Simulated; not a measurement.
**GdO (zincblende): one cell under locks on the spin (series 2)**

Aim: hold or release the moments of GdO (zincblende) in several ways at one fixed cell, and compare the energies. Cell and atoms stay fixed. The cell was built by placing the elements on the sites of a structure type; the runs don't test whether it is the stable form.

Computed with an electronic-structure code (DFT PBEsol+U (U_eff = 1 eV on Gd f), plane waves, PAW, no spin–orbit coupling unless a run says so, unless a step's input says otherwise).

4 further runs of the same task are left out: 4 that didn't finish.

## Step 1: The structure to begin with

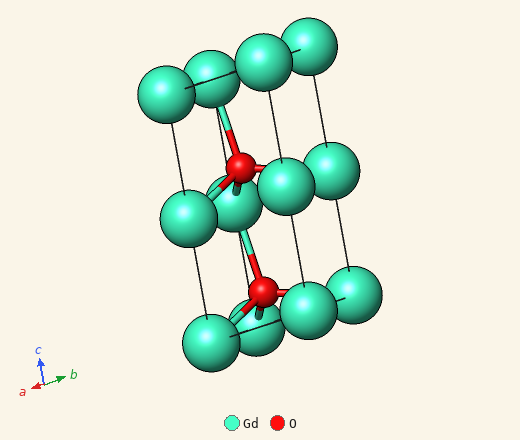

Start, viewed slightly off an axis; gadolinium teal, oxygen red. Atoms on the faces are drawn again on the opposite ones.

Structure file:

```cif
data_structure
_symmetry_space_group_name_H-M 'P 1'
_symmetry_Int_Tables_number 1
_cell_length_a 3.8184
_cell_length_b 3.8184
_cell_length_c 7.6368
_cell_angle_alpha 60.000
_cell_angle_beta 60.000
_cell_angle_gamma 60.000
_cell_volume 78.73
loop_
_atom_site_label
_atom_site_type_symbol
_atom_site_fract_x
_atom_site_fract_y
_atom_site_fract_z
_atom_site_occupancy
Gd1 Gd 0.00000 0.00000 0.00000 1
O1 O 0.25000 0.25000 0.12500 1
Gd2 Gd 0.00000 0.00000 0.50000 1
O2 O 0.25000 0.25000 0.62500 1
```

The runs: antiferromagnetic start, free; antiferromagnetic directions held; total moment locked at zero, no site moments, 0.00 μB per cell; no spin polarisation; total moment locked, 14.00 μB per cell.

An earlier series on this cell reached its lowest free state from «ferrimagnetic site moments held at first, then free», perhaps among other starts.

## Step 2: Antiferromagnetic start, free

Contents of input.yaml:

```yaml
crystal:
  lattice:
    - [0.0, 2.7, 2.7]
    - [2.7, 0.0, 2.7]
    - [5.4, 5.4, 0.0]
  atoms:
    - { symbol: Gd, position: [0.0, 0.0, 0.0], spin: 7.0 }
    - { symbol: O, position: [0.25, 0.25, 0.125] }
    - { symbol: Gd, position: [0.0, 0.0, 0.5], spin: -7.0 }
    - { symbol: O, position: [0.25, 0.25, 0.625] }
basis:
  ecutwfc: 420
  ecutrho_ratio: 4
kpoints:
  mp_grid: { grid: [6, 6, 6] }
hamiltonian:
  xc: pbesol
  hubbard:
    sites:
      - { site: 0, l: f, u_eff: 1.0, starting_ns: [{ spin: up, occupation_matrix: s0up }, { spin: down, occupation_matrix: s0down }] }
      - { site: 2, l: f, u_eff: 1.0, starting_ns: [{ spin: up, occupation_matrix: s2up }, { spin: down, occupation_matrix: s2down }] }
    occupation_matrices:
      s0up:
        matrix:
          - [0.97, 0.0, 0.0, 0.0, 0.0, 0.0, 0.0]
          - [0.0, 0.97, 0.0, 0.0, 0.0, 0.0, 0.0]
          - [0.0, 0.0, 0.97, 0.0, 0.0, 0.0, 0.0]
          - [0.0, 0.0, 0.0, 0.97, 0.0, 0.0, 0.0]
          - [0.0, 0.0, 0.0, 0.0, 0.97, 0.0, 0.0]
          - [0.0, 0.0, 0.0, 0.0, 0.0, 0.97, 0.0]
          - [0.0, 0.0, 0.0, 0.0, 0.0, 0.0, 0.97]
      s0down:
        matrix:
          - [0.02, 0.0, 0.0, 0.0, 0.0, 0.0, 0.0]
          - [0.0, 0.02, 0.0, 0.0, 0.0, 0.0, 0.0]
          - [0.0, 0.0, 0.02, 0.0, 0.0, 0.0, 0.0]
          - [0.0, 0.0, 0.0, 0.02, 0.0, 0.0, 0.0]
          - [0.0, 0.0, 0.0, 0.0, 0.02, 0.0, 0.0]
          - [0.0, 0.0, 0.0, 0.0, 0.0, 0.02, 0.0]
          - [0.0, 0.0, 0.0, 0.0, 0.0, 0.0, 0.02]
      s2up:
        matrix:
          - [0.02, 0.0, 0.0, 0.0, 0.0, 0.0, 0.0]
          - [0.0, 0.02, 0.0, 0.0, 0.0, 0.0, 0.0]
          - [0.0, 0.0, 0.02, 0.0, 0.0, 0.0, 0.0]
          - [0.0, 0.0, 0.0, 0.02, 0.0, 0.0, 0.0]
          - [0.0, 0.0, 0.0, 0.0, 0.02, 0.0, 0.0]
          - [0.0, 0.0, 0.0, 0.0, 0.0, 0.02, 0.0]
          - [0.0, 0.0, 0.0, 0.0, 0.0, 0.0, 0.02]
      s2down:
        matrix:
          - [0.97, 0.0, 0.0, 0.0, 0.0, 0.0, 0.0]
          - [0.0, 0.97, 0.0, 0.0, 0.0, 0.0, 0.0]
          - [0.0, 0.0, 0.97, 0.0, 0.0, 0.0, 0.0]
          - [0.0, 0.0, 0.0, 0.97, 0.0, 0.0, 0.0]
          - [0.0, 0.0, 0.0, 0.0, 0.97, 0.0, 0.0]
          - [0.0, 0.0, 0.0, 0.0, 0.0, 0.97, 0.0]
          - [0.0, 0.0, 0.0, 0.0, 0.0, 0.0, 0.97]
    ns_hold: { iters: 8 }
scf:
  occupations: { method: gaussian, width: 0.05 }
  lower_state_search: "off"
  max_iter: 150
output:
  forces: true
  stress: true
  eigenvalues: true
  populations: true
  hubbard: { sites: [{ site: 0, l: f }, { site: 2, l: f }] }
  write_density: true
  write_potential: true
  elf: true
  volumetric_format: npy
magnetization:
  spin_polarized: true
```

At this filling each channel is wholly full or empty, so no choice of orbitals remains. The typed matrices put 0.97 on the chosen orbitals and 0.02 on the others, and are held for 8 cycles.

Launch:

```sh
$ dft run input.yaml --threads 4 --pin off --max-ram 6144MiB --backend cpu --events-out ev --progress --plain --runs-dir out
```

The log of the run:

```text
Warning: RAYON_NUM_THREADS=4 ignored (pool sized by the plan → 4); use --threads N
Gd: projections on atomic orbitals take those of the free atom [Kr 4d10] 4f7 5s2 5p6 5d1 6s2, of charge +0.00 (hamiltonian.pseudopotentials.projection_atoms); the dataset's partial waves leave at most 2.5e-4 of an orbital's norm unspanned inside its sphere
O: projections on atomic orbitals take those of the free atom [He] 2s2 2p4, of charge +0.00 (hamiltonian.pseudopotentials.projection_atoms); the dataset's partial waves leave at most 1.9e-8 of an orbital's norm unspanned inside its sphere
Engine: dft, aarch64-unknown-linux-gnu
Pseudopotentials: kind: paw
Pseudopotential: Gd, paw, valence charge 18, recommended cutoff 420 eV (normal), Gd.paw
Pseudopotential: O, paw, valence charge 6, recommended cutoff 420 eV (normal), O.paw
Functional definition: PBEsol
  exchange = pbesol_x
  correlation = pbesol_c
Crystal: 4 atoms, lattice volume = 78.732 Å³
Basis set: ecut = 420 eV, 1527 PW (Γ), exchange–correlation on 54×54×108 points (8 copies of the dense FFT grid, shifted against one another)
Bands: 38, of which v1, the nominal top of the filled ones, is band 24 counted from 1 (23 counted from 0)
Symmetry: 6 space group operations
Space group: R3m (ITA 160), of the structure as read, at distance tolerance 4.3e-5 Å
Magnetic group: BNS 160.68 (UNI 1298), of the structure as read, at distance tolerance 4.3e-5 Å
k-points: 32 of 216 (time reversal used)
Non-local potential: Gd, projectors of the file, l = 0: 3, l = 1: 2, l = 2: 2, l = 3: 3
Non-local potential: O, projectors of the file, l = 0: 2, l = 1: 2, l = 2: 1
PAW form: soft (Blöchl's): semilocal exchange-correlation on the pseudo side does not see the compensation charge
PAW frozen core: Gd, regenerated for the run's functional, and the local potential with it (the file was generated under x = pbe(κ = 0.804, μ = 0.2195149727645171), c = pbe(β = 0.06672455060314922))
PAW frozen core: O, regenerated for the run's functional, and the local potential with it (the file was generated under x = pbe(κ = 0.804, μ = 0.2195149727645171), c = pbe(β = 0.06672455060314922))
PAW one-centre angular grid: Gd, 590 points (default); XC on 64 Gauss nodes
PAW one-centre angular grid: O, 110 points (default); XC on 64 Gauss nodes
Initial density: superposition of atomic densities (chi_scale 0.1, normalization cell, long waves kept (reshape's long-wave potential 0.00 eV rms))
Starting moments: Σ|m| = 14 μB on 2 of 4 sites
Starting magnetic order: antiferromagnet; a translation exchanges its spin sublattices: spin-degenerate at every k-point
Initial wavefunctions: pseudopotential atomic-orbital guess
Functional: x = pbesol(κ = 0.804, μ = 0.12345679012345678), c = pbesol(β = 0.046)
SCF iter   1: F=—  HF=-19580.523644 eV  |F-HF|=—  |Δ(HF+E_count)|=         —  Δρ=1.97e-1 (↑1.97e-1 ↓1.97e-1)  dr2=2.24e1  dr2_m=2.34e1  M=0.000 μB ∫|m|=12.477 μB  β_m=1.00  ethr=3.10e-3  ⟨swp⟩=5.0  Hψ=4239  notcnv=0  defer=7
preconditioner: auto → Kerker (q_TF=auto, 2.512 Å⁻¹)  [metal: Δε(μ)=0.006 eV  Ē_g=11.699 eV  σ=0.050 eV  W_gap=0.07  n_scr=22 (ndim 8)  ℏωp=27.8 eV  f_vac=0.000  D(μ)=46.76/eV (n_scr^D=1478)]
spin=Collinear: Kerker preconditioning applied to the charge; magnetization (m = ρ↑ − ρ↓) channel mixes plain (no charge-response kernel on spin).
SCF iter   2: F=—  HF=-19577.875732 eV  |F-HF|=—  |Δ(HF+E_count)|=    2.65e0  Δρ=1.00e-1 (↑1.00e-1 ↓1.00e-1)  dr2=2.06e0  dr2_m=6.29e0  M=0.000 μB ∫|m|=14.247 μB  β_m=1.00  ethr=3.10e-3  ⟨swp⟩=4.8  Hψ=3040  notcnv=0  defer=81
preconditioner: auto → Resta (q_TF=auto, 2.512 Å⁻¹)  ε∞=6.3  [insulator: Δε(μ)=0.054 eV  Ē_g=12.110 eV  σ=0.050 eV  W_gap=0.56  n_scr=22 (ndim 8)  ℏωp=27.8 eV  f_vac=0.000  D(μ)=2.70/eV (n_scr^D=22)  ε∞_Penn≈6.3]
spin=Collinear: Resta preconditioning applied to the charge; magnetization (m = ρ↑ − ρ↓) channel mixes plain (no charge-response kernel on spin).
SCF iter   3: F=—  HF=-19575.978133 eV  |F-HF|=—  |Δ(HF+E_count)|=    1.90e0  Δρ=1.41e-2 (↑1.41e-2 ↓1.41e-2)  dr2=4.98e-1  dr2_m=3.28e-2  M=0.000 μB ∫|m|=13.947 μB  β_m=0.30  ethr=3.10e-3  ⟨swp⟩=3.1  Hψ=2846  notcnv=0  defer=131
SCF iter   4: F=—  HF=-19579.714972 eV  |F-HF|=—  |Δ(HF+E_count)|=    3.74e0  Δρ=1.05e-2 (↑1.05e-2 ↓1.05e-2)  dr2=1.69e-1  dr2_m=2.00e-2  M=0.000 μB ∫|m|=14.299 μB  β_m=1.00  ethr=1.04e-3  ⟨swp⟩=2.2  Hψ=2524  notcnv=0  defer=144
SCF iter   5: F=—  HF=-19581.451740 eV  |F-HF|=—  |Δ(HF+E_count)|=    1.74e0  Δρ=8.84e-3 (↑8.84e-3 ↓8.84e-3)  dr2=1.06e-1  dr2_m=3.10e-2  M=0.000 μB ∫|m|=14.709 μB  β_m=1.00  ethr=3.51e-4  ⟨swp⟩=3.0  Hψ=2422  notcnv=0  defer=144
SCF iter   6: F=—  HF=-19582.298496 eV  |F-HF|=—  |Δ(HF+E_count)|=   8.47e-1  Δρ=7.01e-3 (↑7.01e-3 ↓7.01e-3)  dr2=1.25e-1  dr2_m=9.31e-3  M=0.000 μB ∫|m|=14.981 μB  β_m=1.00  ethr=2.21e-4  ⟨swp⟩=3.0  Hψ=2409  notcnv=0  defer=140
SCF iter   7: F=—  HF=-19582.755983 eV  |F-HF|=—  |Δ(HF+E_count)|=   4.57e-1  Δρ=2.86e-3 (↑2.86e-3 ↓2.86e-3)  dr2=1.01e-2  dr2_m=2.54e-3  M=0.000 μB ∫|m|=14.974 μB  β_m=0.30  ethr=2.21e-4  ⟨swp⟩=3.0  Hψ=2546  notcnv=0  defer=132
Mixer restart at iter 7: flushing history
spin-set hold released at iteration 7 (site moments contracting): the magnetisation degrees of freedom join the quasi-Newton model from the next iteration; the mixer history was flushed
SCF iter   8: F=—  HF=-19583.020581 eV  |F-HF|=—  |Δ(HF+E_count)|=   2.65e-1  Δρ=1.54e-3 (↑1.54e-3 ↓1.54e-3)  dr2=1.73e-3  dr2_m=9.88e-4  M=0.000 μB ∫|m|=15.005 μB  β_m=0.65  ethr=2.11e-5  ⟨swp⟩=2.0  Hψ=2468  notcnv=0  defer=153
SCF iter   9: F=—  HF=-19583.297411 eV  |F-HF|=—  |Δ(HF+E_count)|=   2.77e-1  Δρ=2.16e-3 (↑2.16e-3 ↓2.16e-3)  dr2=1.13e-2  dr2_m=1.10e-4  M=0.000 μB ∫|m|=15.072 μB  β_m=0.65  ethr=3.60e-6  ⟨swp⟩=3.5  Hψ=2866  notcnv=0  defer=153
Mixer restart at iter 9: flushing history
SCF iter  10: F=—  HF=-19583.303396 eV  |F-HF|=—  |Δ(HF+E_count)|=         —  Δρ=5.23e-4 (↑5.23e-4 ↓5.23e-4)  dr2=6.29e-4  dr2_m=8.11e-5  M=0.000 μB ∫|m|=15.083 μB  β_m=0.65  ethr=3.60e-6  ⟨swp⟩=2.2  Hψ=2134  notcnv=0  defer=161
SCF iter  11: F=—  HF=-19583.307773 eV  |F-HF|=—  |Δ(HF+E_count)|=   4.38e-3  Δρ=6.33e-4 (↑6.33e-4 ↓6.33e-4)  dr2=5.89e-4  dr2_m=1.20e-4  M=0.000 μB ∫|m|=15.064 μB  β_m=0.80  ethr=1.31e-6  ⟨swp⟩=2.0  Hψ=1978  notcnv=0  defer=166
SCF iter  12: F=—  HF=-19583.308774 eV  |F-HF|=—  |Δ(HF+E_count)|=   1.00e-3  Δρ=6.29e-4 (↑6.29e-4 ↓6.29e-4)  dr2=1.10e-3  dr2_m=1.75e-5  M=0.000 μB ∫|m|=15.080 μB  β_m=0.67  ethr=1.23e-6  ⟨swp⟩=2.0  Hψ=2149  notcnv=0  defer=167
SCF iter  13: F=—  HF=-19583.308440 eV  |F-HF|=—  |Δ(HF+E_count)|=   3.35e-4  Δρ=2.78e-4 (↑2.78e-4 ↓2.78e-4)  dr2=1.19e-4  dr2_m=2.51e-5  M=0.000 μB ∫|m|=15.063 μB  β_m=0.84  ethr=1.23e-6  ⟨swp⟩=2.0  Hψ=2059  notcnv=0  defer=167
SCF iter  14: F=—  HF=-19583.308423 eV  |F-HF|=—  |Δ(HF+E_count)|=   1.63e-5  Δρ=5.83e-5 (↑5.83e-5 ↓5.83e-5)  dr2=8.67e-6  dr2_m=2.51e-7  M=0.000 μB ∫|m|=15.065 μB  β_m=0.71  ethr=2.48e-7  ⟨swp⟩=2.2  Hψ=1553  notcnv=0  defer=167
SCF iter  15: F=—  HF=-19583.308426 eV  |F-HF|=—  |Δ(HF+E_count)|=   2.98e-6  Δρ=1.01e-5 (↑1.01e-5 ↓1.01e-5)  dr2=3.50e-7  dr2_m=1.00e-8  M=0.000 μB ∫|m|=15.065 μB  β_m=0.73  ethr=1.81e-8  ⟨swp⟩=2.0  Hψ=1565  notcnv=0  defer=167
SCF iter  16: F=-19583.308427 eV  HF=-19583.308427 eV  |F-HF|=3.32e-8  |Δ(HF+E_count)|=   1.45e-7  Δρ=3.96e-6 (↑3.96e-6 ↓3.96e-6)  dr2=6.37e-8  dr2_m=1.23e-9  M=0.000 μB ∫|m|=15.065 μB  ethr=2.08e-10  ⟨swp⟩=17.2  Hψ=9026  notcnv=0
SCF 1 converged in 16 iterations: F = -19583.308427 eV  dr2 = 6.37e-8
SCF converged after 16 iterations
Magnetization: 0.0000 μB (24.0000 up, 24.0000 down)
Absolute magnetization: 15.0666 μB (∫|ρ↑−ρ↓|, with the PAW one-centre terms)
Spin contamination: 7.5995 ħ² per cell (⟨S²⟩ above its minimum at these occupations)
Per-site moments (μB) at R_I (Å): [(6.812828936042707, 0.9645357934649187), (-0.006225397886794154, 0.9645357934649187), (-6.812828936042706, 0.9645357934649185), (0.006225397886793868, 0.9645357934649185)]
Free energy (F): -19583.308427 eV
Harris-Foulkes:  -19583.308427 eV  (|F-HF|=3.32e-8)
Internal energy: -19583.307904 eV  (E = F + TS)
E sigma→0 (E₀):  -19583.308165 eV
Entropy (-TS):   -0.000523 eV (-0.131 meV/atom)
Fermi energy:    12.244406 eV
--- Per-component energies (eV) ---
  E_band       = -62.176156
  E_kinetic    = 1152.824980
  E_local      = -4984.470168  (includes V_loc(G=0)·N_el)
  E_nonlocal   = 685.025713
  E_hartree    = 2034.170857
  E_xc         = -608.673307
  E_vxc        = -691.374429  (∫ρ·V_xc dr)
  E_hubbard    = 0.148545  (on-site DFT+U / exact-exchange correction)
  E_vhub       = -6.842808  (the Hubbard potential's part of the band-sum identity)
  E_paw        = -13000.469278  (= ΣΔE_a)
  E_vpaw       = -285.684918  (= ΣTr[D̂ρ^β])
  E_aug_tail   = 0.004811  (compensation charges beyond the density's cutoff)
  E_ewald      = -4863.262976
  E_core_change = 1.392917  (= ΣΔE_core)
  E_smearing   = -0.000523  (= −TS)
  E_closure    = 0.000000  (closes the sum)
  Σ components = -19583.308427   (vs F -19583.308427, Δ=0.00e0)
--- Specified on-site occupations, and those of the state reported ---
  electrons in the specified blocks: 13.8600 specified, 14.2797 found
  site 2 (l=f) ↑: largest change of an orbital's occupation 0.0865; electrons 0.1400 specified, 0.1500 found; spectral distance 0.0920
  site 0 (l=f) ↓: largest change of an orbital's occupation 0.0865; electrons 0.1400 specified, 0.1500 found; spectral distance 0.0920
  site 0 (l=f) ↑: largest change of an orbital's occupation 0.0294; electrons 6.7900 specified, 6.9898 found; spectral distance 0.0756
  site 2 (l=f) ↓: largest change of an orbital's occupation 0.0294; electrons 6.7900 specified, 6.9898 found; spectral distance 0.0756
--- Forces (eV/Å), atoms counted from 1 ---
  atom   1  Gd     0.00533058     0.00533058    -0.00533058
  atom   2  O     -0.00535333    -0.00535333     0.00535333
  atom   3  Gd     0.00533058     0.00533058    -0.00533058
  atom   4  O     -0.00535333    -0.00535333     0.00535333
  max |Σ_I F_I| component: 4.55e-5 eV/Å
--- Stress (GPa, compression-positive) ---
       -4.739416       0.182625      -0.182625
        0.182625      -4.739416      -0.182625
       -0.182625      -0.182625      -4.739416
  P = ⅓ Tr σ = -4.7394 GPa (-47.394 kbar)
--- Band table (eV; the first three rows and the last of 64) ---
  k-point 0 ↑: bands = ["-33.1761", "-30.1173", "-11.0331", "-10.5324", "-10.5324", "-8.8596", "-8.2293", "-8.2293", "-7.0175", "-5.9589", "6.3589", "6.3589", "6.4010", "6.7332", "6.7812", "6.7812", "6.9653", "7.1473", "7.1473", "7.1757", "7.2428", "7.3995", "7.3995", "10.4951", "12.6469", "12.9395", "13.0906", "13.0906", "13.1487", "13.1487", "13.1832", "13.8240", "14.8507", "14.8507", "15.6742", "15.7237", "15.7237", "16.9571"]
[... 3 lines left out ...]
Occupation matrices written to <dir>
--- Löwdin populations: 4 sites ---
  site symbol       q [e]    m [muB]
     0     Gd     17.3135     7.2394
     1      O      6.5960     0.0157
     2     Gd     17.3135    -7.2394
     3      O      6.5960    -0.0157
  spilling = 0.003772 (of n_electrons = 48.000000)
--- Occupation matrices: 2 shells (run DFT+U table (all-electron-ortho-atomic); ε = 2.95e-3) ---
  Gd0 f_4F: site group Td (-43m); on the run's cell C3v (3m)
  Gd0 f_4F up     Tr n = 6.9898  λ = 0.995 0.999 0.999 0.999 0.999 0.999 0.999  [xyz 1.00 (A1 1.00) A1(1.00)/A1(1.00) | 6× z(x2-y2) 0.17 (T1 0.50) T1(0.50)/E(0.67)]
  Gd0 f_4F dn     Tr n = 0.1500  λ = 0.006 0.006 0.007 0.008 0.009 0.009 0.106  [6× z(x2-y2) 0.17 (T1 0.50) T1(0.50)/E(0.67) | xyz 0.89 (A1 0.89) A1(0.89)/A1(1.00)]
  specified occupation → Gd0 f_4F up: matrix, ‖Δ‖_F = 0.0756, Tr Δ = -0.1998, displaced = 0.0999, d_λ = 0.0756; orbital distance = 0.0000
  specified occupation → Gd0 f_4F dn: matrix, ‖Δ‖_F = 0.0920, Tr Δ = -0.0100, displaced = 0.0815, d_λ = 0.0920; orbital distance = 0.0000
  Gd2 f_4F: site group Td (-43m); on the run's cell C3v (3m)
  Gd2 f_4F up     Tr n = 0.1500  λ = 0.006 0.006 0.007 0.008 0.009 0.009 0.106  [6× z(x2-y2) 0.17 (T1 0.50) T1(0.50)/E(0.67) | xyz 0.89 (A1 0.89) A1(0.89)/A1(1.00)]
  Gd2 f_4F dn     Tr n = 6.9898  λ = 0.995 0.999 0.999 0.999 0.999 0.999 0.999  [xyz 1.00 (A1 1.00) A1(1.00)/A1(1.00) | 6× z(x2-y2) 0.17 (T1 0.50) T1(0.50)/E(0.67)]
  specified occupation → Gd2 f_4F up: matrix, ‖Δ‖_F = 0.0920, Tr Δ = -0.0100, displaced = 0.0815, d_λ = 0.0920; orbital distance = 0.0000
  specified occupation → Gd2 f_4F dn: matrix, ‖Δ‖_F = 0.0756, Tr Δ = -0.1998, displaced = 0.0999, d_λ = 0.0756; orbital distance = 0.0000
  Tr n, λ and their labels are of the run-group-symmetrised matrices; stabiliser: 12 of 24 elements of G0×{1,Θ} (closed), max defect 5.7e-15 at τ = 6.3e-4
```

Run time: 5.1 s. Hardware: 4 threads of Arm Neoverse V2, shared host; peak memory 0.49 GiB.

It ends with no gap, pressure -4.7 GPa, moments in spheres Gd 6.81, -6.81 μB, largest force component 0.01 eV/Å, 6 symmetry operations imposed.

How the shells are filled (orbitals counted by the eigenvalues of the occupation matrices):

| shell | channel | electrons | over 0.8 | 0.2 to 0.8 | under 0.2 |
| --- | --- | --- | --- | --- | --- |
| Gd 4f (atom 1) | up | 6.99 | 7 | 0 | 0 |
| Gd 4f (atom 1) | down | 0.15 | 0 | 0 | 7 |
| Gd 4f (atom 3) | up | 0.15 | 0 | 0 | 7 |
| Gd 4f (atom 3) | down | 6.99 | 7 | 0 | 0 |

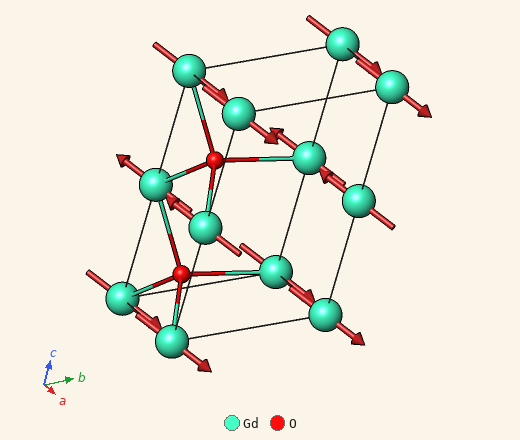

Spin moments on the atoms; the longest arrow is 6.81 μB, and the direction is arbitrary without spin–orbit coupling.

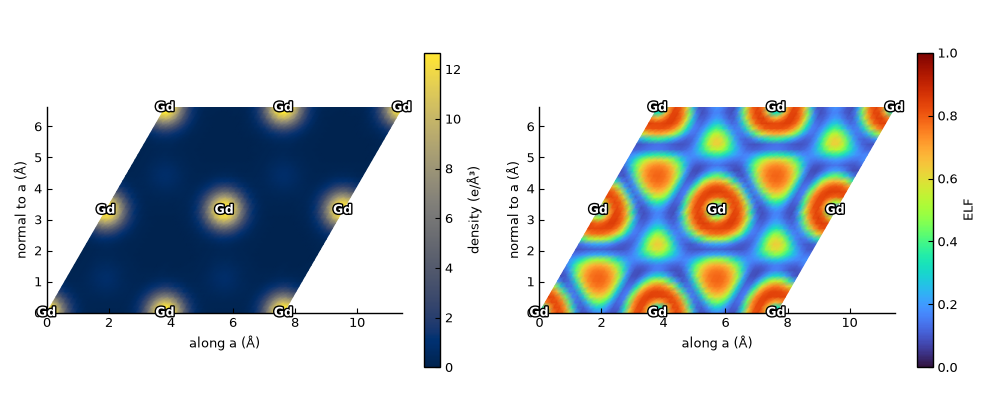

Density (left) and ELF (right) in a lattice plane of the grid's cell (edges 3.82 and 7.64 Å, at 0.000 of the third edge), which holds Gd. Only atoms in the plane are labelled. Both are smooth fields of the valence electrons: close to the nuclei they are not physical.

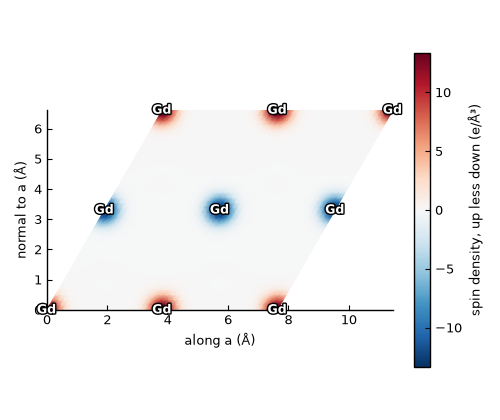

Spin density in a lattice plane of the grid's cell (edges 3.82 and 7.64 Å, at 0.000 of the third edge), which holds Gd.

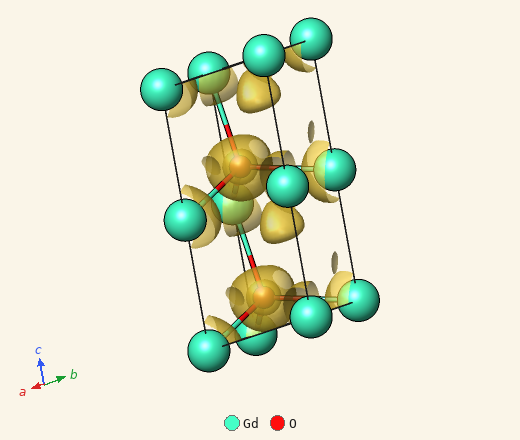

Surface of ELF = 0.76, drawn in one cell.

The highest ELF values outside the cores: 0.92 between the atoms, 2.3 Å from Gd; 0.82 in the shell around O, 0.6 Å from O.

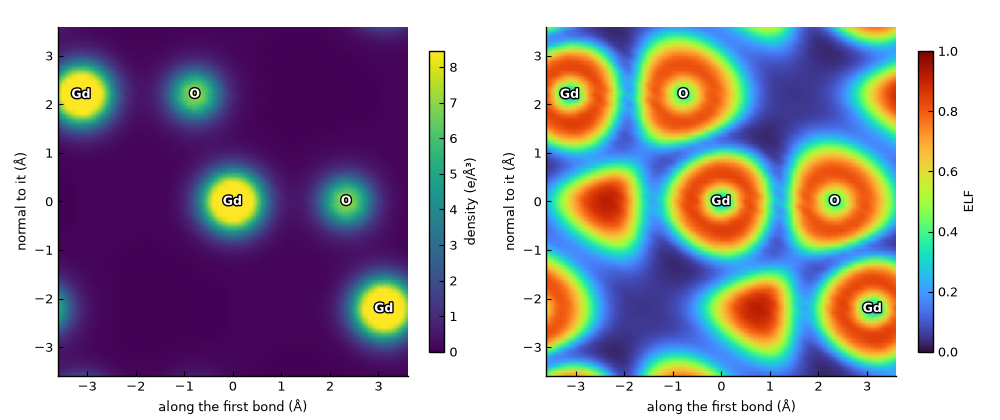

Density and ELF in the plane through atom 1 (Gd) and two of its nearest O neighbours; the density scale stops at 8.45 e/Å³.

[end of part 1 of 4]
